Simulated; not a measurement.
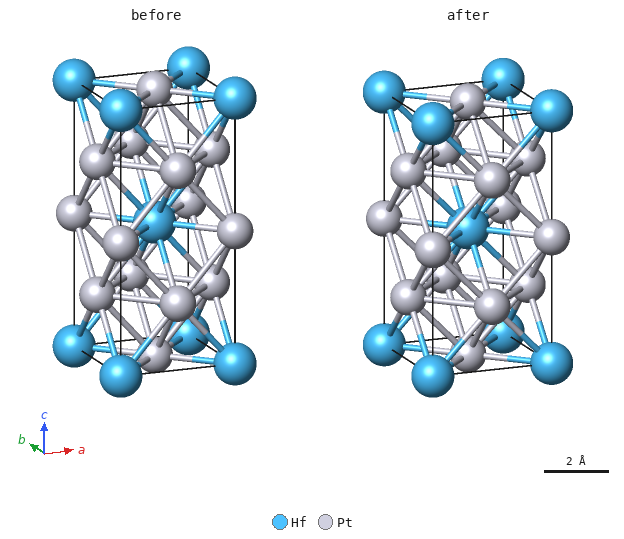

The structure of crystalline HfPt$_{3}$ (built on the TiAl3 (D0_22)_139 type) (coarse preliminary run) before (left) and after (right) a relaxation, at one scale.

Style: ball-and-stick. Shown: the conventional cell (2 times the calculation's cell), slightly off an axis. Lengths and directions refer to the drawn axes.

Case: TiAl3 (D0_22) type (I4/mmm, No. 139).

Method: DFT PBE, scalar-relativistic, plane waves, PAW. Settings: plane-wave cutoff 420 eV; k-point mesh 6 × 6 × 6; occupations gaussian; smearing width 0.1 eV; no spin polarisation; cell and atoms relaxed; force threshold 0.04 eV/Å; at most 70 steps.

What changed between the two?

The energy falls by 53.3 meV per atom in 3 accepted moves (4 points after the start). All forces vanish by symmetry, so only the cell relaxes. The pressure goes from 7.50 to 0.04 GPa. The SCF was repeated once at an unchanged geometry on a basis and grid sized afresh for the cell, which shifted the energy by 0.2 meV per atom at most. The atoms keep their places relative to the cell (all moves are under 0.005 Å). The drawn cell changes as follows: a = b 3.862 → 4.019 Å (+4.1 %), c 8.626 → 8.198 Å (−5.0 %); the volume changes by +2.9 %. Some distances before and after: Hf–Pt 2.731 → 2.842 Å, Pt–Pt 2.731 → 2.842 Å, Hf–Pt 2.895 → 2.870 Å, Pt–Pt 2.895 → 2.870 Å. The space group stays I4/mmm (No. 139). The run took about 19 core-seconds on a shared host.
